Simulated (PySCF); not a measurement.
## Electronic structure of C7H9OPSi (SMILES Cc1pccc(C=O)c1[SiH3]) in real space

| atom | x (Å) | y (Å) | z (Å) |
| --- | --- | --- | --- |
| C | 2.4859 | -0.4738 | 0.4257 |
| C | 1.0307 | -0.7776 | 0.1921 |
| P | 0.6843 | -2.4974 | 0.1754 |
| C | -1.0278 | -2.4959 | -0.0899 |
| C | -1.7712 | -1.3597 | -0.2777 |
| C | -1.2512 | -0.0621 | -0.2490 |
| C | -2.2127 | 0.9989 | -0.5510 |
| O | -3.4072 | 0.8572 | -0.6449 |
| C | 0.1004 | 0.2374 | 0.0118 |
| Si | 0.6147 | 2.0699 | 0.1742 |
| H | 2.8764 | 0.1954 | -0.3386 |
| H | 2.6310 | -0.0021 | 1.3967 |
| H | 3.0678 | -1.3949 | 0.4084 |
| H | -1.5194 | -3.4600 | -0.1291 |
| H | -2.8342 | -1.4409 | -0.4694 |
| H | -1.7523 | 1.9921 | -0.7250 |
| H | 1.9254 | 2.2084 | 0.8071 |
| H | -0.3330 | 2.7655 | 1.0454 |
| H | 0.6824 | 2.6488 | -1.1696 |

Geometry: GFN2-xTB.

Level of theory: PBE0/pcSseg-1, SCF density, gas phase, non-relativistic in PySCF 2.14.0.

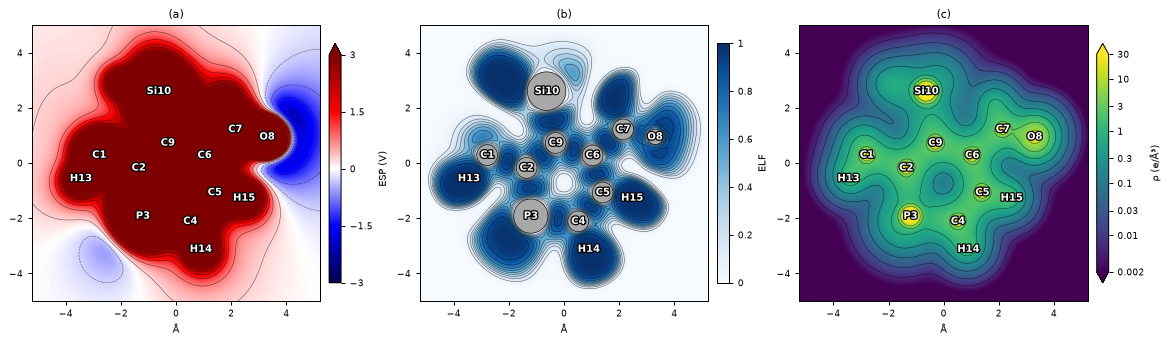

Figure 1. (a) electrostatic potential; (b) electron localisation function; (c) total electron density on the plane of atoms C2, C9 and C6. Grey discs cover the atomic cores in the ELF map.

Question: Read the bonding off the picture.

Answer: Atoms in the plane: C, P, O, Si and H. C–O (1.21 Å): the density is about 3.3 e/Å³ at the midpoint; the ELF peaks at about 0.85 between the atoms: a short, multiple covalent bond. C–C (1.37 Å): ρ is about 2.1 e/Å³ halfway; the ELF peaks at about 0.95 between the atoms: localised, covalent bonding. C–P (1.73 Å): ρ at the midpoint is about 1.3 e/Å³; the ELF peaks at about 0.95 between the atoms; localised, covalent bonding. C–Si (1.91 Å): ρ at the midpoint is about 0.9 e/Å³; the ELF peaks at about 0.95 between the atoms, as expected for localised, covalent bonding. C–H (1.08 Å): ρ at the midpoint is about 2 e/Å³; the ELF climbs to about 1 towards the hydrogen, as it does in any bond to H: an ordinary covalent bond to hydrogen. The ELF also peaks beside P3 and O8, away from the bonds: lone-pair regions. In this plane, outside the dense part of the molecule, the potential is most negative (−2.0 V) near O8.

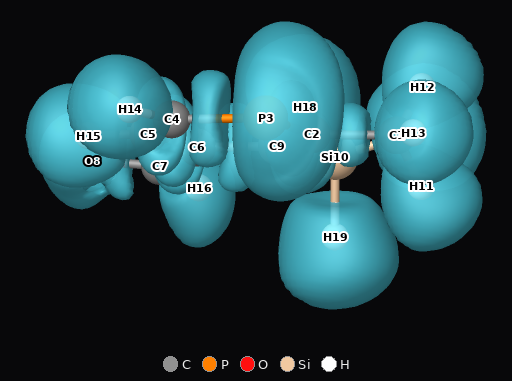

Figure 2. Isosurface of the ELF at 0.75 (cyan), seen from one side. Core shells and regions of very low density are left out.

Question: Identify the bonds, lone pairs and shells in this picture.

Answer: The surface consists of six regions between bonded C–C atoms (shared pairs), two regions between bonded C–P atoms (shared pairs), one region between bonded C–Si atoms (shared pairs), nine regions around hydrogen nuclei, one region on O in which the atom's valence shell and bonds are merged and one lobe on P, pointing away from the bonds (lone pairs).

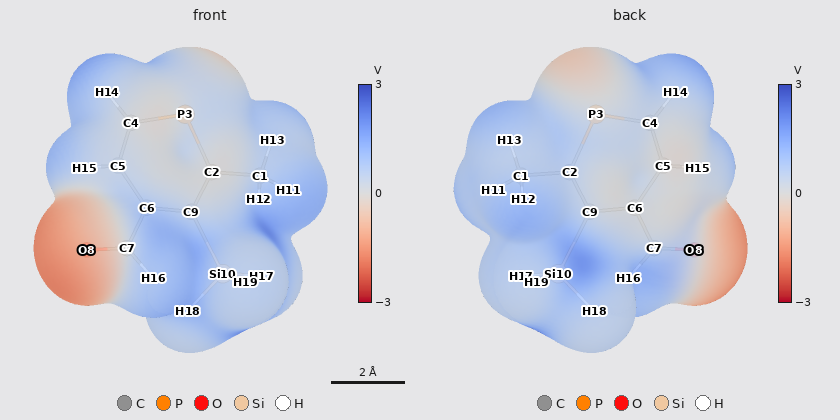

Figure 3. The molecular electrostatic potential painted on the density surface at 0.004 e/bohr³, seen from the front and from behind; red is negative and blue positive.

Question: Describe the electrostatic potential map.

Answer: The most negative region (about −1.7 V, or −39 kcal/mol for a unit charge) lies over O8, the most positive (about +1.9 V, or +44 kcal/mol for a unit charge) over Si10. O8 is a likely acceptor of a hydrogen bond.

Question: What dipole moment does the calculation give?

Answer: Its dipole moment is 2.56 D.

Time and hardware: the PBE0/pcSseg-1 NMR shielding run behind this (19 atoms in its input) took 2.8 min of wall time on one thread (processor not recorded).
